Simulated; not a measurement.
**AlBrCl$_{2}$FH: density, localisation and related maps**

```xyz
6

Al    0.0098    0.0001   -0.0107
F     0.0114    0.3775    1.6389
Cl    1.8354    0.1828   -1.0506
Cl   -1.8356    0.0955   -1.0270
Br    0.0792   -2.6529    0.9769
H     0.0655   -1.7604    2.1215
```

Computed with RKS BLYP/def2-SVP.

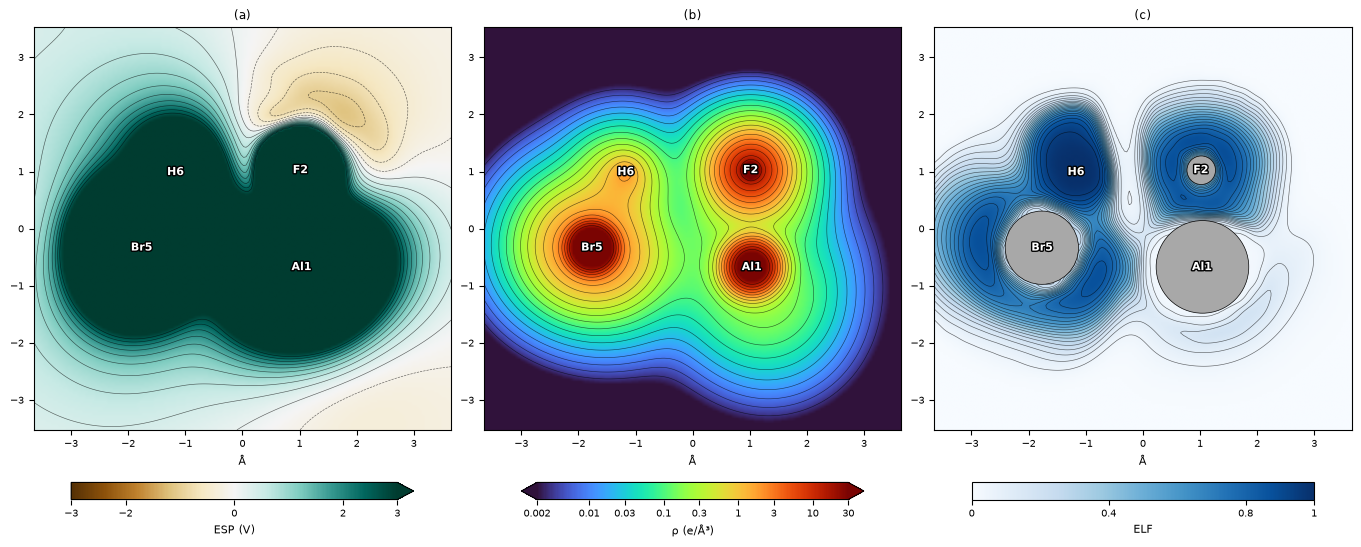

Figure 1. (a) electrostatic potential; (b) electron density; (c) ELF on the plane of atoms Al1, Br5 and H6. Grey discs cover the atomic cores in the ELF map.

**Interpret the plot.**

The section cuts through Al, F, Br and H sites. Al–F (1.69 Å): ρ at the midpoint is about 0.75 e/Å³; the ELF peaks at about 0.85 in the valence shell of F, 0.6 Å from its nucleus, and is about 0.30 at the midpoint. Al–Br (2.83 Å): the density is about 0.21 e/Å³ at the midpoint, with its minimum of 0.14 e/Å³ about 1.1 Å from Al; the ELF peaks at about 0.85 in the valence shell of Br, 1.1 Å from its nucleus, and is about 0.65 at the midpoint. Br–H (1.45 Å): ρ is about 1.6 e/Å³ halfway; the ELF climbs to about 1 towards the hydrogen, as it does in any bond to H. The ELF also peaks beside Br5 and F2, away from the bonds: lone-pair regions. In this plane, outside the dense part of the molecule, the potential is most negative (−1.2 V) near F2.

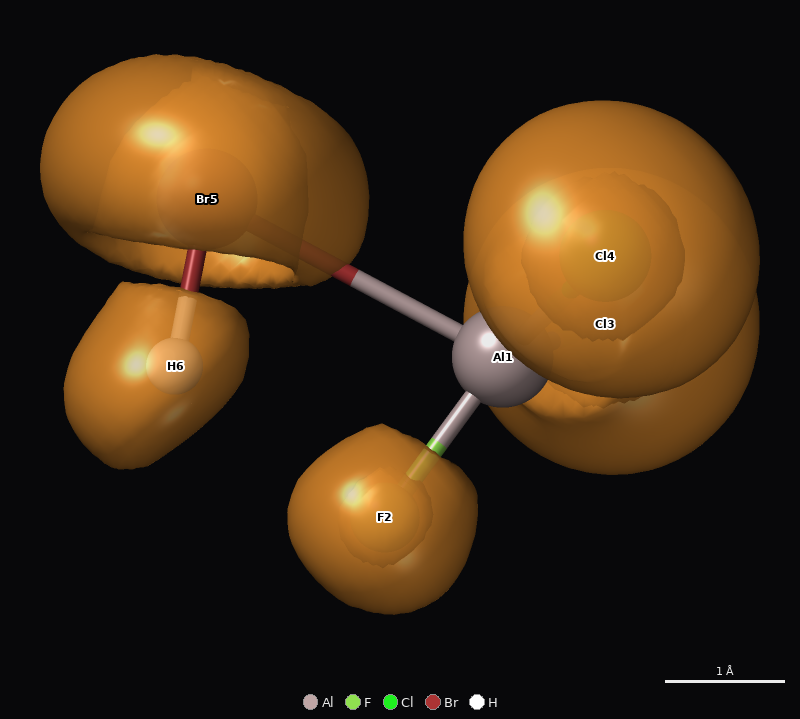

Figure 2. Isosurface of the electron localisation function at 0.75 (orange), seen from one side. Only the valence region is drawn (cores and ρ < 0.01 e/Å³ removed).

**Where are the electrons localised?**

The surface consists of one region around a hydrogen nucleus, two regions on Cl in which the atom's valence shell and bonds are merged, one region wrapped around Br (its valence shell) and one region wrapped around F (its valence shell). Along the contacts the grid gives the following. Al–Cl (2.11 Å): the ELF peaks at about 0.85 in the valence shell of Cl, 0.9 Å from its nucleus, and is about 0.80 at the midpoint.

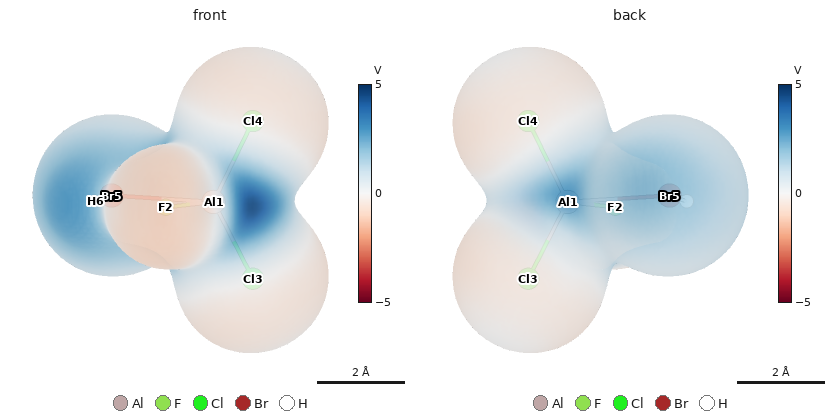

Figure 3. The electrostatic potential painted on the density surface at 0.004 e/bohr³, seen from the front and from behind; the colour scale runs from red (negative) to blue (positive).

**Which sites attract a positive test charge, and which a negative one?**

A positive charge is drawn to the negative regions and a negative charge to the positive ones. The most negative region (about −1.1 V) lies over F2, the most positive (about +4.0 V) over Al1.

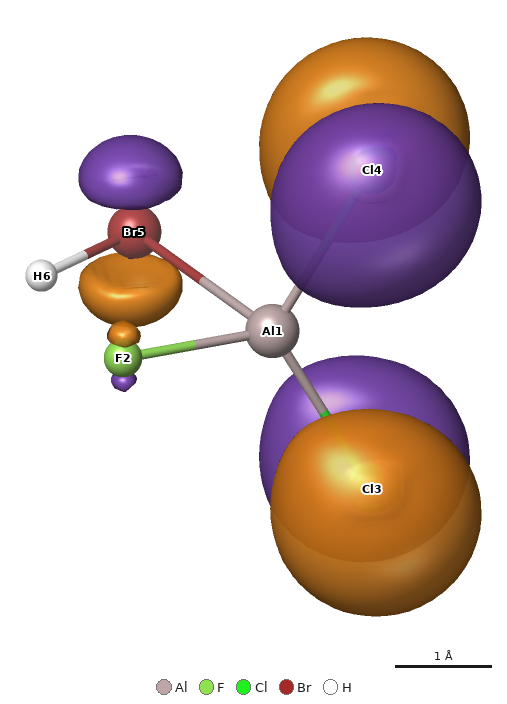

Figure 4. The HOMO−1 at ±0.1 Å⁻³ᐟ² (orange and purple are the two phases), seen at a tilt.

**What is the character of this orbital?**

Its weight (Hirshfeld) is mainly on Cl4 (about 45 %) and Cl3 (about 45 %); largely a combination of lone pairs on Cl4 and Cl3. Its energy is −7.45 eV.

Run time: the BLYP/def2-SVP relaxation behind this (6 atoms in its input) needed 28 s of wall time on 2 threads of Arm Neoverse V1, with a peak memory of 0.15 GiB. The command was `dft run input.yaml --threads 2 --pin off --max-ram 3072MiB --backend cpu --events-out ev --progress --plain --runs-dir out`. The host was shared, so the time is rough. The program was a development build.
